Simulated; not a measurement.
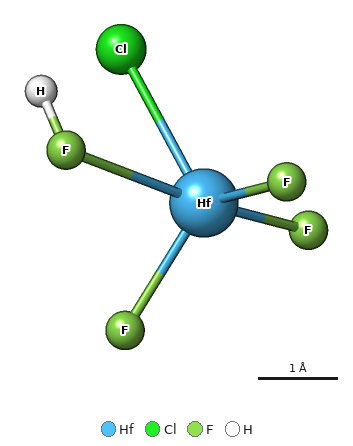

Figure 1. The input geometry (ball-and-stick view, seen at a tilt). Sticks mark near contacts.

HfHClF₄: nudged elastic band

System: HfHClF₄.
Method: RKS PBE0-D4/def2-SVP.

It belongs to a series of runs on one base structure; here: band between the two ends.

### What the program printed
```
Engine: dft, aarch64-unknown-linux-gnu
Functional definition: PBE0
  parameter a = 0.25
  parameter kappa = 0.804
  parameter beta = 0.06672455060314922
  exchange = (1 - a)*pbe_x(kappa = kappa, mu = beta*pi^2/3) + a*exact_x
  correlation = pbe_c(beta = beta)
1119 factors; integrals over basis functions are off by at most 3.1e-4 eV
mean field evaluation 1: about -24689.0544 eV, gradient 6.3e1 eV
mean field evaluation 2: about -24664.3645 eV, gradient 1.4e2 eV
mean field evaluation 4: about -24695.4327 eV, gradient 4.7e0 eV
mean field evaluation 8: about -24695.5189 eV, gradient 1.1e-1 eV
mean field evaluation 16: about -24695.5189 eV, gradient 5.7e-5 eV
mean field -24695.51895000 eV, -907.5435821884 hartree, gradient 5.7e-5 eV, S^2 0.000000; 0 other end points of the search recorded, 0 dependent functions left out
the calculation of the forces begins
reference -24695.51900762 eV, -907.5435843062 hartree; 33, 33 occupied and 78, 78 virtual orbitals, 1119 factors
1121 factors; integrals over basis functions are off by at most 1.4e-3 eV
mean field evaluation 32: about -24695.2776 eV, gradient 3.8e-5 eV
mean field -24695.27756830 eV, -907.5347115746 hartree, gradient 7.0e-6 eV, S^2 0.000000; 0 other end points of the search recorded, 0 dependent functions left out
[... from here on the field's lines of each further geometry are left out, up to the last ...]
NEB iter   1: max|band force component| = 4.804e0 eV/Å  barrier→ = 2.4370 eV  barrier← = 2.1818 eV  Δτ_max = 0.2000 Å  (324 SCF iters)
NEB iter   2: max|band force component| = 2.649e0 eV/Å  barrier→ = 0.8344 eV  barrier← = 0.5792 eV  Δτ_max = 0.2000 Å  (317 SCF iters)
NEB iter   3: max|band force component| = 3.004e0 eV/Å  barrier→ = 0.7164 eV  barrier← = 0.4612 eV  Δτ_max = 0.1000 Å  (306 SCF iters)
NEB iter   4: max|band force component| = 8.151e-1 eV/Å  barrier→ = 0.4215 eV  barrier← = 0.1663 eV  Δτ_max = 0.1954 Å  (277 SCF iters)
NEB iter   5: max|band force component| = 7.506e-1 eV/Å  barrier→ = 0.3839 eV  barrier← = 0.1287 eV  Δτ_max = 0.2000 Å  (283 SCF iters)
NEB iter   6: max|band force component| = 9.563e-1 eV/Å  barrier→ = 0.4376 eV  barrier← = 0.1824 eV  Δτ_max = 0.1013 Å  (283 SCF iters)
NEB iter   7: max|band force component| = 1.234e0 eV/Å  barrier→ = 0.4782 eV  barrier← = 0.2230 eV  Δτ_max = 0.0504 Å  (266 SCF iters)
NEB iter   8: max|band force component| = 8.909e-1 eV/Å  barrier→ = 0.4477 eV  barrier← = 0.1925 eV  Δτ_max = 0.1011 Å  (271 SCF iters)
NEB iter   9: max|band force component| = 1.313e0 eV/Å  barrier→ = 0.3757 eV  barrier← = 0.1205 eV  Δτ_max = 0.0496 Å  (275 SCF iters)
NEB iter  10: max|band force component| = 2.428e-1 eV/Å  barrier→ = 0.3503 eV  barrier← = 0.0951 eV  CI = image 4  Δτ_max = 0.0744 Å  (260 SCF iters)
NEB iter  11: max|band force component| = 1.491e-1 eV/Å  barrier→ = 0.3464 eV  barrier← = 0.0912 eV  CI = image 4  Δτ_max = 0.0148 Å  (260 SCF iters)
the calculation of the forces begins
reference -24695.27013352 eV, -907.5344383516 hartree; 33, 33 occupied and 78, 78 virtual orbitals, 1123 factors
1122 factors; integrals over basis functions are off by at most 1.0e-3 eV
mean field -24695.17330981 eV, -907.5308801457 hartree, gradient 1.9e-5 eV, S^2 0.000000; 1 other end points of the search recorded, 0 dependent functions left out
the calculation of the forces begins
reference -24695.17336662 eV, -907.5308822337 hartree; 33, 33 occupied and 78, 78 virtual orbitals, 1122 factors
NEB iter  12: max|band force component| = 3.053e-2 eV/Å  barrier→ = 0.3463 eV  barrier← = 0.0911 eV  CI = image 4  Δτ_max = 0.0000 Å  (506 SCF iters)
```

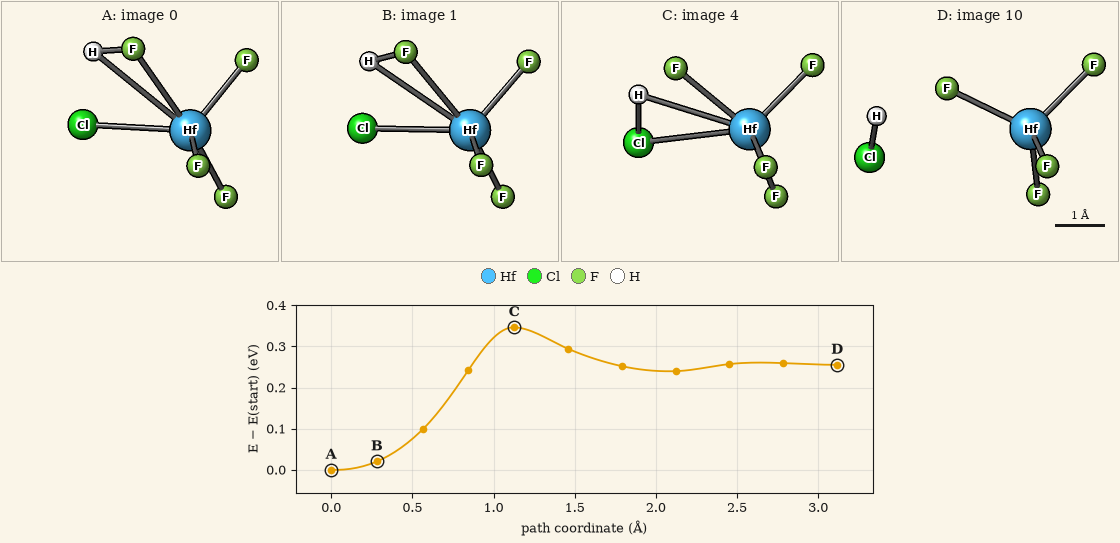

Figure 2. Images of the last band (counted from 0; ball-and-stick, seen at a tilt) above the energy along the path; the line is a cubic interpolation that uses the forces. The highest image is number 4, 0.346 eV above the start and 0.091 eV above the end (the climbing image); the end lies 0.255 eV above the start. The path is 3.12 Å long. The band converged in 12 iterations.

```
Total energy: -24695.29394972 eV, -907.5353135809 hartree
Atom 0 at    -0.358824    -0.000007    -0.060225 Å, force    -0.020905     0.000001     0.021368 eV/Å
Atom 1 at    -0.020312     0.000137     2.611931 Å, force    -0.007266     0.000005    -0.010873 eV/Å
Atom 2 at     1.545724    -0.000087    -0.025395 Å, force    -0.005370    -0.000005     0.003486 eV/Å
Atom 3 at    -0.716571     1.546717    -1.092159 Å, force     0.000203     0.000164    -0.000348 eV/Å
Atom 4 at    -0.716610    -1.546653    -1.092265 Å, force     0.000198    -0.000159    -0.000352 eV/Å
Atom 5 at    -2.102168    -0.000113     1.048116 Å, force     0.021952    -0.000011    -0.016983 eV/Å
Atom 6 at    -1.372338     0.000006     2.152496 Å, force     0.011188     0.000004     0.003702 eV/Å
Dipole moment:    -0.156003     0.000016     0.378201 e Å
this run last wrote the band of iteration 12 to [file]
```

### The last band as extended XYZ (Å, eV, eV/Å)
```
7
Properties=species:S:1:pos:R:3:forces:R:3 image=0 energy=-24695.64019
Hf   -0.0565    0.0000    0.0686    0.0248   0.0000  -0.0166
Cl    0.1828    0.0000    2.4689   -0.0072   0.0000   0.0297
F     1.7662    0.0000   -0.4497   -0.0099   0.0000   0.0021
F    -0.6919    1.6009   -0.7356   -0.0085   0.0020  -0.0089
F    -0.6919   -1.6009   -0.7356   -0.0085  -0.0020  -0.0089
F    -2.2421    0.0000    1.0064   -0.0047   0.0000  -0.0269
H    -2.0076    0.0000    1.9196    0.0142   0.0000   0.0296
7
Properties=species:S:1:pos:R:3:forces:R:3 image=1 energy=-24695.61976
Hf   -0.1163    0.0000    0.0492    0.0447  -0.0005   0.0178
Cl    0.1259    0.0000    2.4828    0.0277   0.0003  -0.0173
F     1.7397    0.0000   -0.3186    0.0312   0.0000  -0.0801
F    -0.7067    1.5695   -0.8424    0.0021   0.0138   0.0628
F    -0.7067   -1.5694   -0.8424    0.0023  -0.0137   0.0628
F    -2.2252   -0.0002    1.0659   -0.0195   0.0005  -0.0304
H    -1.8517    0.0002    1.9480   -0.0885  -0.0004  -0.0155
7
Properties=species:S:1:pos:R:3:forces:R:3 image=2 energy=-24695.54186
Hf   -0.1925    0.0000    0.0251    0.1187   0.0000   0.0592
Cl    0.0826    0.0001    2.5051    0.0864   0.0000  -0.0771
F     1.6843   -0.0001   -0.1884    0.1003   0.0000  -0.1562
F    -0.7122    1.5455   -0.9467   -0.0034   0.0105   0.1265
F    -0.7122   -1.5454   -0.9468   -0.0033  -0.0105   0.1265
F    -2.1911   -0.0001    1.1190   -0.0776   0.0001  -0.0208
H    -1.7000    0.0000    1.9751   -0.2211  -0.0001  -0.0581
7
Properties=species:S:1:pos:R:3:forces:R:3 image=3 energy=-24695.39759
Hf   -0.2799    0.0000   -0.0119    0.1664   0.0000   0.1239
Cl    0.0284    0.0001    2.5531    0.1249   0.0000  -0.1479
F     1.6087   -0.0001   -0.0841    0.1324   0.0000  -0.1493
F    -0.7142    1.5371   -1.0351   -0.0077  -0.0230   0.1313
F    -0.7143   -1.5370   -1.0352   -0.0077   0.0231   0.1314
F    -2.1352   -0.0001    1.1325   -0.0640   0.0000   0.1963
H    -1.5345    0.0000    2.0233   -0.3443  -0.0001  -0.2858
7
Properties=species:S:1:pos:R:3:forces:R:3 image=4 energy=-24695.29389
Hf   -0.3588    0.0000   -0.0602   -0.0209   0.0000   0.0214
Cl   -0.0203    0.0001    2.6119   -0.0073   0.0000  -0.0109
F     1.5457   -0.0001   -0.0254   -0.0054   0.0000   0.0035
F    -0.7166    1.5467   -1.0922    0.0002   0.0002  -0.0003
F    -0.7166   -1.5467   -1.0923    0.0002  -0.0002  -0.0004
F    -2.1022   -0.0001    1.0481    0.0220   0.0000  -0.0170
H    -1.3723    0.0000    2.1525    0.0112   0.0000   0.0037
7
Properties=species:S:1:pos:R:3:forces:R:3 image=5 energy=-24695.34597
Hf   -0.4164    0.0000   -0.1321   -0.0437   0.0000  -0.0358
Cl   -0.0012    0.0001    2.6618    0.0040   0.0000   0.0336
F     1.4905   -0.0001    0.0426   -0.0204   0.0000   0.0338
F    -0.7132    1.5485   -1.1836    0.0091  -0.0005  -0.0451
F    -0.7132   -1.5484   -1.1837    0.0091   0.0006  -0.0451
F    -2.0869   -0.0001    0.9441   -0.0056   0.0000  -0.0624
H    -1.3006    0.0000    2.3935    0.0475   0.0000   0.1210
7
Properties=species:S:1:pos:R:3:forces:R:3 image=6 energy=-24695.38822
Hf   -0.4442    0.0000   -0.2008    0.0005   0.0000  -0.0268
Cl    0.0094    0.0001    2.6840    0.0098   0.0000   0.0074
F     1.4508   -0.0001    0.1011   -0.0111   0.0000   0.0135
F    -0.6905    1.5404   -1.2808    0.0034   0.0014  -0.0246
F    -0.6906   -1.5403   -1.2809    0.0034  -0.0013  -0.0246
F    -2.0859   -0.0001    0.8588   -0.0038   0.0000  -0.0160
H    -1.2902    0.0001    2.6612   -0.0022   0.0000   0.0712
7
Properties=species:S:1:pos:R:3:forces:R:3 image=7 energy=-24695.40039
Hf   -0.4598    0.0001   -0.2699    0.0310  -0.0001  -0.0013
Cl   -0.0077   -0.0005    2.7117    0.0168  -0.0001  -0.0190
F     1.4109    0.0004    0.1642   -0.0198   0.0001  -0.0084
F    -0.6532    1.5297   -1.3786   -0.0027  -0.0021   0.0104
F    -0.6532   -1.5300   -1.3778   -0.0026   0.0021   0.0105
F    -2.0963    0.0006    0.7670    0.0070   0.0001   0.0070
H    -1.2819   -0.0002    2.9258   -0.0297   0.0000   0.0009
7
Properties=species:S:1:pos:R:3:forces:R:3 image=8 energy=-24695.38316
Hf   -0.4532    0.0000   -0.3718    0.0014   0.0000   0.0131
Cl   -0.0310   -0.0001    2.9648    0.0039   0.0000  -0.0356
F     1.3756    0.0001    0.1764    0.0058   0.0000   0.0007
F    -0.6597    1.5266   -1.4823    0.0030  -0.0001   0.0096
F    -0.6597   -1.5267   -1.4821    0.0030   0.0001   0.0096
F    -1.9918    0.0001    0.7894   -0.0138   0.0000  -0.0038
H    -1.3213    0.0000    2.9480   -0.0033   0.0000   0.0064
7
Properties=species:S:1:pos:R:3:forces:R:3 image=9 energy=-24695.38086
Hf   -0.4512    0.0000   -0.4627   -0.0008   0.0000  -0.0032
Cl   -0.0809   -0.0001    3.2377   -0.0021   0.0000   0.0126
F     1.3386    0.0000    0.1815   -0.0012   0.0000  -0.0010
F    -0.6656    1.5366   -1.5587   -0.0012   0.0006  -0.0032
F    -0.6655   -1.5367   -1.5586   -0.0012  -0.0006  -0.0032
F    -1.8927    0.0001    0.8105    0.0051   0.0000   0.0013
H    -1.3238    0.0000    2.8928    0.0014   0.0000  -0.0032
7
Properties=species:S:1:pos:R:3:forces:R:3 image=10 energy=-24695.38500
Hf   -0.4450    0.0000   -0.5251    0.0192   0.0000  -0.0079
Cl   -0.1887    0.0000    3.4964   -0.0083   0.0000  -0.0043
F     1.3302    0.0000    0.1498   -0.0046   0.0000  -0.0026
F    -0.6830    1.5412   -1.6096   -0.0015   0.0059  -0.0014
F    -0.6830   -1.5412   -1.6096   -0.0015  -0.0059  -0.0014
F    -1.7966    0.0000    0.8420   -0.0098   0.0000   0.0100
H    -1.2750    0.0000    2.7985    0.0065   0.0000   0.0076
```

The run was set up as follows.

### Input file
```yaml
crystal:
  periodic: [false, false, false]
  atoms:
    - { symbol: Hf, position_ang: [-0.056547, 0.0, 0.068625] }
    - { symbol: Cl, position_ang: [0.182828, 0.0, 2.468864] }
    - { symbol: F, position_ang: [1.766245, 0.0, -0.449718] }
    - { symbol: F, position_ang: [-0.691923, 1.600869, -0.735642] }
    - { symbol: F, position_ang: [-0.691922, -1.600869, -0.735641] }
    - { symbol: F, position_ang: [-2.242147, 1.0e-06, 1.006402] }
    - { symbol: H, position_ang: [-2.007633, -1.0e-06, 1.919609] }
basis:
  gaussian: { orbitals: def2-SVP }
hamiltonian:
  xc: pbe0
  dispersion: d4
neb:
  order_check: false
  images: 9
  f_tol: 0.05
  max_iterations: 46
  final_atoms:
    - { symbol: Hf, position_ang: [-0.44495433, 2.0e-08, -0.52513306] }
    - { symbol: Cl, position_ang: [-0.18872413, -1.0e-08, 3.49641803] }
    - { symbol: F, position_ang: [1.33023443, 1.5e-07, 0.14982444] }
    - { symbol: F, position_ang: [-0.68303634, 1.54117901, -1.60956377] }
    - { symbol: F, position_ang: [-0.6830361, -1.54117899, -1.6095638] }
    - { symbol: F, position_ang: [-1.79660104, -1.0e-07, 0.84198691] }
    - { symbol: H, position_ang: [-1.27498148, -8.0e-08, 2.79853024] }
  initial_path:
    images:
      - { positions_ang: [[-0.056547, 0.0, 0.068625], [0.182828, 0.0, 2.468864], [1.766245, 0.0, -0.449718], [-0.691923, 1.600869, -0.735642], [-0.691922, -1.600869, -0.735641], [-2.242147, 1.0e-06, 1.006402], [-2.007633, -1.0e-06, 1.919609]] }
      - { positions_ang: [[-0.04274028, 0.0, 0.0576042], [0.13440773, 3.0e-08, 2.55161595], [1.79209353, 3.0e-08, -0.47955219], [-0.73420584, 1.60383519, -0.72229183], [-0.73420499, -1.60383521, -0.72229101], [-2.22741999, 7.8e-07, 0.94074085], [-1.92902917, -8.1e-07, 1.91667304]] }
      - { positions_ang: [[-0.02893356, 1.0e-08, 0.0465834], [0.08598747, 5.0e-08, 2.63436789], [1.81794206, 6.0e-08, -0.50938637], [-0.77648867, 1.60680137, -0.70894167], [-0.77648798, -1.60680143, -0.70894102], [-2.21269298, 5.5e-07, 0.8750797], [-1.85042534, -6.1e-07, 1.91373707]] }
      - { positions_ang: [[-0.01512684, 1.0e-08, 0.0355626], [0.0375672, 8.0e-08, 2.71711984], [1.84379059, 8.0e-08, -0.53922056], [-0.81877151, 1.60976756, -0.6955915], [-0.81877097, -1.60976764, -0.69559103], [-2.19796597, 3.3e-07, 0.80941855], [-1.7718215, -4.2e-07, 1.91080111]] }
      - { positions_ang: [[-0.00132013, 2.0e-08, 0.02454179], [-0.01085306, 1.0e-07, 2.79987178], [1.86963912, 1.1e-07, -0.56905475], [-0.86105435, 1.61273374, -0.68224134], [-0.86105396, -1.61273386, -0.68224104], [-2.18323896, 1.1e-07, 0.74375741], [-1.69321767, -2.2e-07, 1.90786514]] }
      - { positions_ang: [[0.01248659, 2.0e-08, 0.01352099], [-0.05927333, 1.3e-07, 2.88262373], [1.89548765, 1.4e-07, -0.59888893], [-0.90333718, 1.61569993, -0.66889117], [-0.90333694, -1.61570007, -0.66889105], [-2.16851194, -1.1e-07, 0.67809626], [-1.61461384, -3.0e-08, 1.90492918]] }
      - { positions_ang: [[-0.07900159, 2.0e-08, -0.09420982], [-0.08516349, 1.0e-07, 3.00538259], [1.78243701, 1.4e-07, -0.44914626], [-0.85927702, 1.60079574, -0.85702569], [-0.85927678, -1.60079586, -0.8570256], [-2.09412976, -1.1e-07, 0.71087439], [-1.54668737, -4.0e-08, 2.08364939]] }
      - { positions_ang: [[-0.17048978, 2.0e-08, -0.20194063], [-0.11105365, 7.0e-08, 3.12814145], [1.66938636, 1.4e-07, -0.29940358], [-0.81521685, 1.58589156, -1.04516021], [-0.81521661, -1.58589164, -1.04516015], [-2.01974758, -1.1e-07, 0.74365252], [-1.4787609, -5.0e-08, 2.2623696]] }
      - { positions_ang: [[-0.26197796, 2.0e-08, -0.30967144], [-0.13694381, 5.0e-08, 3.25090031], [1.55633572, 1.4e-07, -0.14966091], [-0.77115668, 1.57098738, -1.23329473], [-0.77115644, -1.57098742, -1.2332947], [-1.9453654, -1.1e-07, 0.77643065], [-1.41083443, -6.0e-08, 2.44108981]] }
      - { positions_ang: [[-0.35346615, 2.0e-08, -0.41740225], [-0.16283397, 2.0e-08, 3.37365917], [1.44328507, 1.5e-07, 8.177e-05], [-0.72709651, 1.5560832, -1.42142925], [-0.72709627, -1.5560832, -1.42142925], [-1.87098322, -1.0e-07, 0.80920878], [-1.34290795, -7.0e-08, 2.61981002]] }
      - { positions_ang: [[-0.44495433, 2.0e-08, -0.52513306], [-0.18872413, -1.0e-08, 3.49641803], [1.33023443, 1.5e-07, 0.14982444], [-0.68303634, 1.54117901, -1.60956377], [-0.6830361, -1.54117899, -1.6095638], [-1.79660104, -1.0e-07, 0.84198691], [-1.27498148, -8.0e-08, 2.79853024]] }
```

Run as:
```bash
dft run input.yaml --threads 2 --pin off --max-ram 3072MiB --backend cpu --events-out ev --progress --plain --runs-dir out
```

### Summary

- outcome: converged
- highest image above the start: 0.346 eV
- highest image above the end: 0.091 eV
- hardware: 2 threads of Arm Neoverse V2, 24 GiB of memory available, shared host
- wall time: 5.7 min (CPU time 11 min)
- peak memory: 0.26 GiB

Whether the highest image is a saddle point, and of what order, was not checked.
